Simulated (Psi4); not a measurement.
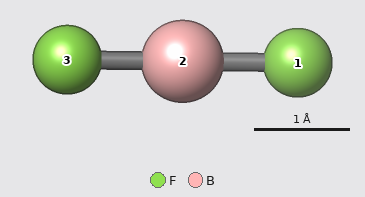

*The structure (ball-and-stick view, seen on its broad side; atoms are numbered from 1 in the order of the input).*

## Excited-state calculation, with input and output: BF2 (charge +1)

System: BF2, charge +1.
Method: TDA (BHLYP)/6-311+G**, RKS (Psi4 1.11).

The geometry comes from this level: GFN2-xTB.

**Input file (calc.in)**
```python
memory 1600 MB

molecule {
  1 1
  F      0.327370     1.133870     0.305680
  B      0.000740    -0.000320     0.000370
  F     -0.328120    -1.133550    -0.306050
  units angstrom
  symmetry c1
}

set {
  basis 6-311+G**
  puream true
  scf_type pk
  dft_radial_points 15
  dft_spherical_points 26
  save_jk true
}

from psi4.driver.procrouting.response.scf_response import tdscf_excitations
E, wfn = energy("bhhlyp", return_wfn=True)
states = tdscf_excitations(wfn, states=4, tda=True)
```

Launch command:
```bash
psi4 -i calc.in -o calc.out -n 1
```

**What the program printed**
```
Psi4 1.11 release

   => Loading Basis Set <=

    Name: 6-311+G**
    Role: ORBITAL
    Keyword: BASIS

         ---------------------------------------------------------
                                   SCF
                              RKS Reference
                        1 Threads,   1525 MiB Core
         ---------------------------------------------------------

  ==> Geometry <==

    Molecular point group: c1
    Full point group: Cs

    Geometry (in Angstrom), charge = 1, multiplicity = 1:

       Center              X                  Y                   Z               Mass
    ------------   -----------------  -----------------  -----------------  -----------------
         F            0.433953474162     1.139279183865     0.000000000000    18.998403162730
         B            0.000964997248    -0.000373959841     0.000000000000    11.009305360000
         F           -0.434512676390    -1.139062479438    -0.000000000000    18.998403162730

  Running in c1 symmetry.

  Rotational constants: A = 1108486.96947  B =      0.29851  C =      0.29851 [cm^-1]
  Rotational constants: A = 33231603323.76396  B =   8948.96515  C =   8948.96274 [MHz]
  Nuclear repulsion =   56.645161755190436

  Charge       = 1
  Multiplicity = 1
  Electrons    = 22
  Nalpha       = 11
  Nbeta        = 11

  ==> Algorithm <==

  SCF Algorithm Type is PK.
  DIIS enabled.
  MOM disabled.
  Fractional occupation disabled.
  Guess Type is SAD.
  Energy threshold   = 1.00e-06
  Density threshold  = 1.00e-06
  Integral threshold = 1.00e-12

  ==> Primary Basis <==

  Basis Set: 6-311+G**
    Blend: 6-311+G**
    Number of shells: 30
    Number of basis functions: 66
    Number of Cartesian functions: 69
    Spherical Harmonics?: true
    Max angular momentum: 2

  ==> DFT Potential <==

   => LibXC <=

    Version 7.1.2

   => Composite Functional: BHANDHLYP <=

    BHandHLYP Hyb-GGA Exchange-Correlation Functional

    Defined through Gaussian implementation.

    Deriv               =              1
    GGA                 =           TRUE
    Meta                =          FALSE

    Exchange Hybrid     =           TRUE
    MP2 Hybrid          =          FALSE

   => Exchange Functionals <=

    0.5000         Becke 88

   => Exact (HF) Exchange <=

    0.5000               HF

   => Correlation Functionals <=

    1.0000   Lee, Yang & Parr

   => LibXC Density Thresholds  <==

    XC_HYB_GGA_XC_BHANDHLYP:  1.00E-15

   => Molecular Quadrature <=

    Radial Scheme          =       TREUTLER
    Pruning Scheme         =           NONE
    Nuclear Scheme         =       TREUTLER

    Blocking Scheme        =         OCTREE
    BS radius alpha        =              1
    Pruning alpha          =              1
    Radial Points          =             15
    Spherical Points       =             26
    Total Points           =           1147
    Total Blocks           =             19
    Max Points             =            100
    Max Functions          =             66
    Weights Tolerance      =       1.00E-15

  ==> Integral Setup <==

  Using in-core PK algorithm.
   Calculation information:
      Number of atoms:                   3
      Number of AO shells:              30
      Number of primitives:             57
      Number of atomic orbitals:        69
      Number of basis functions:        66

      Integral cutoff                 1.00e-12
      Number of threads:                 1

  Performing in-core PK
  Using 4890732 doubles for integral storage.
  We computed 102287 shell quartets total.
  Whereas there are 108345 unique shell quartets.

  ==> DiskJK: Disk-Based J/K Matrices <==

    J tasked:                  Yes
    K tasked:                  Yes
    wK tasked:                  No
    Memory [MiB]:             1142
    Schwarz Cutoff:          1E-12

  Cached 100.0% of DFT collocation blocks in 0.002 [GiB].

  Minimum eigenvalue in the overlap matrix is 8.9204204638E-05.
  Reciprocal condition number of the overlap matrix is 1.6468925099E-05.
    Using symmetric orthogonalization.

  ==> Pre-Iterations <==

  SCF Guess: Superposition of Atomic Densities via on-the-fly atomic UHF (no occupation information).

   -------------------------
    Irrep   Nso     Nmo
   -------------------------
     A         66      66
   -------------------------
    Total      66      66
   -------------------------

  ==> Iterations <==

                        Total Energy        Delta E     RMS |[F,P]|

   @RKS iter SAD:  -224.06659343755103   -2.24067e+02   0.00000e+00
   @RKS iter   1:  -224.14645039648127   -7.98570e-02   6.64631e-03 DIIS/ADIIS
   @RKS iter   2:  -224.12094170913841    2.55087e-02   8.37569e-03 DIIS/ADIIS
   @RKS iter   3:  -224.20774666875067   -8.68050e-02   1.31556e-04 DIIS/ADIIS
   @RKS iter   4:  -224.20777507447860   -2.84057e-05   4.48138e-05 DIIS
   @RKS iter   5:  -224.20777784432147   -2.76984e-06   4.69477e-06 DIIS
   @RKS iter   6:  -224.20777792243274   -7.81113e-08   1.01075e-06 DIIS
   @RKS iter   7:  -224.20777792614379   -3.71105e-09   9.27468e-08 DIIS
  Energy and wave function converged.

  ==> Post-Iterations <==

   Electrons on quadrature grid:
      Ntotal   =   21.9592412726 ; deviation = -4.076e-02

    Orbital Energies [Eh]
    ---------------------

    Doubly Occupied:

       1A    -25.727150     2A    -25.727133     3A     -7.637974
       4A     -1.808810     5A     -1.800781     6A     -1.052325
       7A     -1.047708     8A     -0.971620     9A     -0.971619
      10A     -0.913637    11A     -0.913637

    Virtual:

      12A     -0.279349    13A     -0.253904    14A     -0.253896
      15A     -0.107529    16A     -0.102971    17A     -0.102970
      18A     -0.086203    19A      0.044771    20A      0.048382
      21A      0.048382    22A      0.064918    23A      0.105871
      24A      0.105871    25A      0.141660    26A      0.189349
      27A      0.189349    28A      0.221668    29A      0.328904
      30A      0.460073    31A      0.496937    32A      0.507664
      33A      0.550766    34A      0.774643    35A      0.774657
      36A      0.911918    37A      1.062776    38A      1.062777
      39A      1.091099    40A      1.135267    41A      1.135267
      42A      1.498566    43A      1.518110    44A      1.518110
      45A      1.713322    46A      1.852293    47A      2.101671
      48A      3.527760    49A      3.529475    50A      3.589630
      51A      3.589799    52A      3.656331    53A      3.656333
      54A      4.131514    55A      4.131519    56A      4.174293
      57A      4.327587    58A      6.085636    59A      6.085637
      60A      6.148692    61A      6.148693    62A      6.312655
      63A      6.552114    64A     15.121426    65A     67.110819
      66A     67.171921

    Final Occupation by Irrep:
              A
    DOCC [    11 ]
    NA   [    11 ]
    NB   [    11 ]

  @RKS Final Energy:  -224.20777792614379

   => Energetics <=

    Nuclear Repulsion Energy =             56.6451617551904363
    One-Electron Energy =                -415.3908400616605832
    Two-Electron Energy =                 147.2827362133019733
    DFT Exchange-Correlation Energy =     -12.7448358329756068
    Empirical Dispersion Energy =           0.0000000000000000
    VV10 Nonlocal Energy =                  0.0000000000000000
    Total Energy =                       -224.2077779261437911

Computation Completed

Properties will be evaluated at   0.000000,   0.000000,   0.000000 [a0]

Properties computed using the SCF density matrix

 Multipole Moments:

 ------------------------------------------------------------------------------------
     Multipole            Electronic (a.u.)      Nuclear  (a.u.)        Total (a.u.)
 ------------------------------------------------------------------------------------

 L = 1.  Multiply by 2.5417464519 to convert [e a0] to [Debye]
 Dipole X            :          0.0033746           -0.0003927            0.0029818
 Dipole Y            :         -0.0013162            0.0001522           -0.0011640
 Dipole Z            :          0.0000000           -0.0000000            0.0000000
 Magnitude           :                                                    0.0032010

 ------------------------------------------------------------------------------------

	total time  =          0 seconds =       0.00 minutes

******************************************************************************************
**********                               WARNING                                **********
**********       The names of excited state variables changed between 1.5       **********
**********     and 1.6. For a quick solution, remove the symmetry specifier     **********
**********   from the variable name. For full details, see 'Notes on Psivars'   **********
**********                        in the documentation.                         **********
******************************************************************************************

         ---------------------------------------------------------
                         TDSCF excitation energies
         ---------------------------------------------------------

  ==> Options <==

     Residual threshold  : 1.0000e-04
     Initial guess       : denominators
     Reference           : RHF
     Solver type         : TDA (Davidson)

  ==> Requested Excitations <==

      4 singlet states with A symmetry

  ==> Seeking the lowest 4 singlet states with A symmetry

                         Generalized Davidson Solver

  ==> Options <==

    Max number of iterations        = 60
    Eigenvector tolerance           = 1.0000e-04
    Max number of expansion vectors = 800

  => Iterations <=
                           Max[D[value]]     Max[|R|]   # vectors
  DavidsonSolver iter   1:   4.78391e-01  7.54362e-02     16
  DavidsonSolver iter   2:   1.04500e-02  1.64064e-02     20
  DavidsonSolver iter   3:   2.71624e-04  9.27178e-03     24
  DavidsonSolver iter   4:   4.87932e-05  2.17213e-03     28
  DavidsonSolver iter   5:   3.87071e-06  3.17163e-04     31
  DavidsonSolver iter   6:   6.71695e-08  8.30907e-05     32      Converged

******************************************************************************************
**********                               WARNING                                **********
**********  Length-gauge rotatory strengths are **NOT** gauge-origin invariant  **********
******************************************************************************************

                                    Excitation Energy         Total Energy        Oscillator Strength             Rotatory Strength
     #   Sym: GS->ES (Trans)        au              eV              au          au (length)    au (velocity)    au (length)    au (velocity)
    ---- -------------------- --------------- --------------- --------------- --------------- --------------- --------------- ---------------
     1        A->A (1 A)       0.46623         12.68680       -223.74155       0.0000          0.0000         -0.0000         -0.0000
     2        A->A (1 A)       0.46662         12.69735       -223.74116       0.0000          0.0000         -0.0000          0.0000
     3        A->A (1 A)       0.46689         12.70484       -223.74088       0.0000          0.0000          0.0000          0.0000
     4        A->A (1 A)       0.47211         12.84672       -223.73567       0.0000          0.0000          0.0000         -0.0000

Contributing excitations
Only contributions with abs(coeff) > 1.00e-01 will be printed:

Excited State    1 (1 A):   0.46623 au   97.73 nm f = 0.0000
  Sums of squares: Xssq =  1.000000e+00
     10a  ->  13a     0.511049 (26.117%)
     11a  ->  12a     0.642948 (41.338%)
     11a  ->  14a    -0.550288 (30.282%)
     11a  ->  18a     0.102432 ( 1.049%)

Excited State    2 (1 A):   0.46662 au   97.65 nm f = 0.0000
  Sums of squares: Xssq =  1.000000e+00
     10a  ->  12a    -0.981841 (96.401%)
     10a  ->  18a    -0.159739 ( 2.552%)

Excited State    3 (1 A):   0.46689 au   97.59 nm f = 0.0000
  Sums of squares: Xssq =  1.000000e+00
     10a  ->  13a     0.486510 (23.669%)
     11a  ->  12a    -0.741841 (55.033%)
     11a  ->  14a    -0.432333 (18.691%)
     11a  ->  18a    -0.122499 ( 1.501%)

Excited State    4 (1 A):   0.47211 au   96.51 nm f = 0.0000
  Sums of squares: Xssq =  1.000000e+00
     10a  ->  13a     0.698454 (48.784%)
     11a  ->  14a     0.704245 (49.596%)

******************************************************************************************
**********                               WARNING                                **********
**********       The names of excited state variables changed between 1.5       **********
**********     and 1.6. For a quick solution, remove the symmetry specifier     **********
**********   from the variable name. For full details, see 'Notes on Psivars'   **********
**********                        in the documentation.                         **********
******************************************************************************************

    Psi4 run time: 0:00:01.56
```

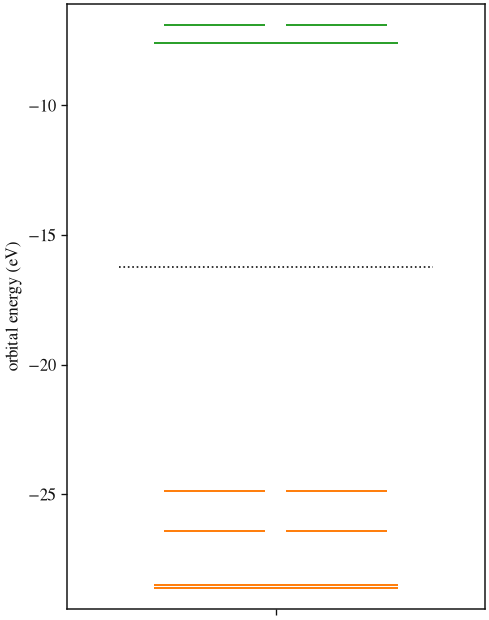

*Orbital energies near the frontier; the dotted line parts filled from empty levels, and levels within 0.02 eV of each other stand side by side.*

Highest filled −24.86 eV, lowest empty −7.60 eV, 17.26 eV apart.

**Key numbers**

| quantity | value |
| --- | --- |
| outcome | converged |
| total energy | −224.207778 hartree |
| basis functions | 66 |
| HOMO | −24.86 eV |
| LUMO | −7.60 eV |
| lowest excitation | 12.69 eV |
| hardware | 1 thread of Intel Xeon (Granite Rapids), 16 GiB of memory available, shared host |
| wall time | 2.4 s |
| peak memory | 0.23 GiB |

These settings are looser than, or depart from, a standard set-up, so the numbers are not reference values for this system.
